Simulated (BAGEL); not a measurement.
# HO2 (hydroperoxy) at UHF/3-21G (density fitting with qzvpp-jkfit)

Aim: the vertical ionisation energy of HO2 (hydroperoxy) at UHF/3-21G (density fitting with qzvpp-jkfit), from 2 runs. 

Program for the calculation: BAGEL 1.2.2.

2 further runs of the same task are left out: 2 set aside as unsound or not needed.

## Step 1: The structure to begin with

HO2 has 3 atoms, charge 0, and is taken as a doublet. SMILES: `[O]O`. The shape is that of a GFN2-xTB optimisation.

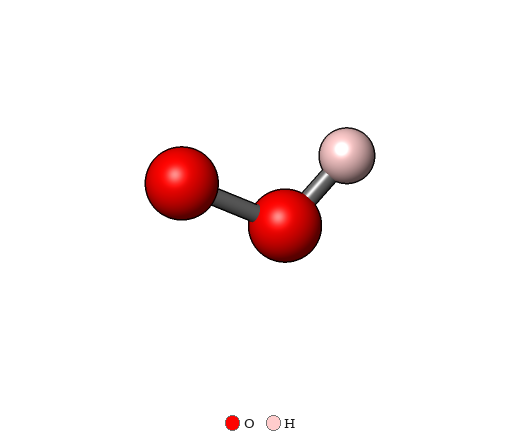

Viewed from a chosen angle; oxygen red, hydrogen pink.

## Step 2: The energy at UHF/3-21G (density fitting with qzvpp-jkfit)

Contents of input.json:

```json
{ "bagel": [

{
  "title": "molecule",
  "basis": "3-21g",
  "df_basis": "qzvpp-jkfit",
  "angstrom": true,
  "geometry": [
    { "atom": "O", "xyz": [      -0.366460,       0.947510,      -0.094170 ] },
    { "atom": "O", "xyz": [      -0.239810,      -0.346560,      -0.168450 ] },
    { "atom": "H", "xyz": [       0.606270,      -0.600950,       0.262620 ] }
  ]
},

{
  "title": "uhf",
  "nopen": 1
},

{
  "title": "print",
  "file": "orbitals.molden",
  "orbitals": true
}

]}
```

The run is started by

```console
BAGEL_NUM_THREADS=1 BAGEL input.json > input.out
```

Log:

```text
* using 1 threads per process

  ===============================================================
  ===============================================================

  *** Geometry ***

  { "atom" : "O", "xyz" : [     -0.692509,      1.790534,     -0.177956 ] },
  { "atom" : "O", "xyz" : [     -0.453175,     -0.654903,     -0.318324 ] },
  { "atom" : "H", "xyz" : [      1.145684,     -1.135631,      0.496280 ] },

  Number of auxiliary basis functions:      172

  Since a DF basis is specified, we compute 2- and 3-index integrals:
    o Being stored without compression. Storage requirement is 0.001 GB

  Number of basis functions:       20
  Number of electrons      :       17

    * METHOD: MOLECULE                             0.02

  *** Open-shell HF ***

  === Nuclear Repulsion ===
    32.5829639678

      * DIIS with orbital gradients will be used.

  === UHF iteration (3-21g) ===
      0       -149.28506133          0.05446311           0.00
      1       -149.32382638          0.03331845           0.00
      2       -149.33212441          0.02027455           0.00
      3       -149.33684523          0.00775164           0.00
      4       -149.33936826          0.00480589           0.00
      5       -149.34088297          0.00213509           0.00
      6       -149.34125776          0.00023054           0.00
      7       -149.34127068          0.00008157           0.00
      8       -149.34127862          0.00002577           0.00
      9       -149.34128213          0.00001570           0.00
     10       -149.34128344          0.00000616           0.00
     11       -149.34128426          0.00000390           0.00
     12       -149.34128463          0.00000261           0.00
     13       -149.34128469          0.00000097           0.00
     14       -149.34128469          0.00000015           0.00
     15       -149.34128469          0.00000006           0.00
     16       -149.34128469          0.00000003           0.00
     17       -149.34128469          0.00000002           0.00
     18       -149.34128469          0.00000000           0.00
    * SCF iteration converged.

    * S^2 (UHF) is 0.7554

    * Permanent dipole moment:
           (   -0.761529,     0.316803,    -0.378285) a.u.

    * METHOD: UHF                                  0.06

    * METHOD: PRINT                                0.00

  ===============================================================
```

Wall time 0.24 s (1 thread of Arm Neoverse V2, shared host).

## Step 3: The singlet cation

Contents of input.json:

```json
{ "bagel" : [

{
  "title" : "molecule",
  "basis" : "3-21g",
  "df_basis" : "qzvpp-jkfit",
  "angstrom" : true,
  "geometry" : [
    { "atom" : "O", "xyz" : [   -0.366460,    0.947510,   -0.094170 ] },
    { "atom" : "O", "xyz" : [   -0.239810,   -0.346560,   -0.168450 ] },
    { "atom" : "H", "xyz" : [    0.606270,   -0.600950,    0.262620 ] }
  ]
},
{
  "title" : "hf",
  "charge" : 1
},
{
  "title" : "print",
  "file" : "orbitals.molden",
  "orbitals" : true
}

]}
```

The run is started by

```console
BAGEL_NUM_THREADS=1 BAGEL input.json > input.out
```

Log:

```text
* using 1 threads per process

  ===============================================================
  ===============================================================

  *** Geometry ***

  { "atom" : "O", "xyz" : [     -0.692509,      1.790534,     -0.177956 ] },
  { "atom" : "O", "xyz" : [     -0.453175,     -0.654903,     -0.318324 ] },
  { "atom" : "H", "xyz" : [      1.145684,     -1.135631,      0.496280 ] },

  Number of auxiliary basis functions:      172

  Since a DF basis is specified, we compute 2- and 3-index integrals:
    o Being stored without compression. Storage requirement is 0.001 GB

  Number of basis functions:       20
  Number of electrons      :       17

    * METHOD: MOLECULE                             0.02

  *** RHF ***

  === Nuclear Repulsion ===
    32.5829639678

      * DIIS with orbital gradients will be used.

  === RHF iteration (3-21g) ===
      0       -148.82733643          0.03247957           0.00
      1       -148.85860192          0.02572671           0.00
      2       -148.87162735          0.00650184           0.00
      3       -148.87333917          0.00279996           0.00
      4       -148.87383671          0.00147714           0.00
      5       -148.87420598          0.00065040           0.00
      6       -148.87427654          0.00010576           0.00
      7       -148.87427824          0.00003922           0.00
      8       -148.87427846          0.00001483           0.00
      9       -148.87427848          0.00000817           0.00
     10       -148.87427848          0.00000326           0.00
     11       -148.87427848          0.00000067           0.00
     12       -148.87427848          0.00000018           0.00
     13       -148.87427848          0.00000005           0.00
     14       -148.87427848          0.00000002           0.00
     15       -148.87427848          0.00000001           0.00
     16       -148.87427848          0.00000001           0.00
    * SCF iteration converged.

    * Permanent dipole moment:
           (   -0.883153,     0.313821,    -0.444622) a.u.

    * METHOD: HF                                   0.04

    * METHOD: PRINT                                0.00

  ===============================================================
```

Wall time 0.22 s (1 thread of Arm Neoverse V2, shared host).

## Step 4: What came out

At UHF/3-21G (density fitting with qzvpp-jkfit):

| quantity | value |
| --- | --- |
| doublet HO2: total energy | -149.34128 Eh |
| doublet HO2: dipole moment | 2.31 D |
| doublet HO2: ⟨S²⟩ | 0.755 |
| singlet cation: total energy | -148.87428 Eh |
| singlet cation: HOMO energy | -26.04 eV |
| singlet cation: LUMO energy | -10.99 eV |
| singlet cation: HOMO–LUMO gap | 15.05 eV |
| vertical ionisation energy (to the singlet cation) | 12.708 eV |

What this shows: Removing an electron at fixed nuclei costs 12.71 eV (293 kcal/mol). Only the singlet of the ionised species was computed; a triplet could lie lower.
